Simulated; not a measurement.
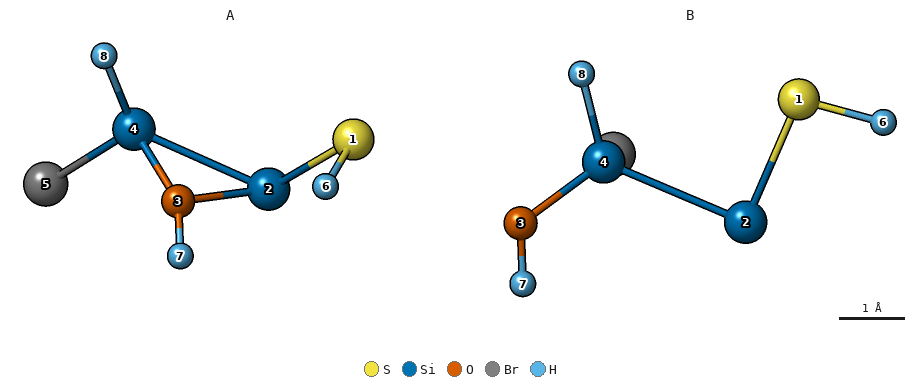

Two geometries of Si₂H₃SOBr, drawn at one scale. One is the start of a relaxation, the other its converged end. Style: ball-and-stick. Shown at a tilt.

Level of theory: RKS B3LYP-D4/def2-SVP. Settings: no spin polarisation; force threshold 0.02 eV/Å; at most 50 steps.

Which of the two is the end point?

Structure B is the relaxed one. The run was meant to prepare an end point of a later path (hydrogen shift) calculation, from a guessed geometry; whether the relaxed structure still is that end point isn't judged here. The atom that moves furthest after the best rigid fit is H6 (2.17 Å). By element the largest moves are H 2.17 Å, O 1.87 Å, Br 1.73 Å, Si 0.92 Å, S 0.68 Å. Some distances before and after: Si2–O3 1.601 → 3.494 Å, Si2–H7 2.130 → 3.579 Å, Si4–Br5 2.146 → 2.293 Å, Si2–Si4 2.289 → 2.396 Å. Bonds break, among them: Si2–O3 (1.60 → 3.49 Å). Bond angles that change, for instance: Si2–Si4–O3 44.4° → 117.6°, Si4–O3–H7 155.2° → 117.4°, S1–Si2–Si4 118.6° → 91.7°. Among other motions, groups turn about S1–Si2 by about 100°. After 29 accepted moves (30 points after the start) the energy has fallen by 3.352 eV. Largest force component: 7.6 eV/Å at the start, 0.013 eV/Å at the end. The line search rejected the trial step at point 17 of the run, counted from 0.

Run time: the B3LYP-D4/def2-SVP relaxation behind this (8 atoms in its input) took 93 s of wall time on 2 threads of Intel Xeon Platinum 8488C (Sapphire Rapids), with a peak memory of 0.31 GiB. The command was `dft run input.yaml --threads 2 --pin off --max-ram 3072MiB --backend cpu --events-out ev --progress --plain --runs-dir out`. The host was shared, and the program was a development build.
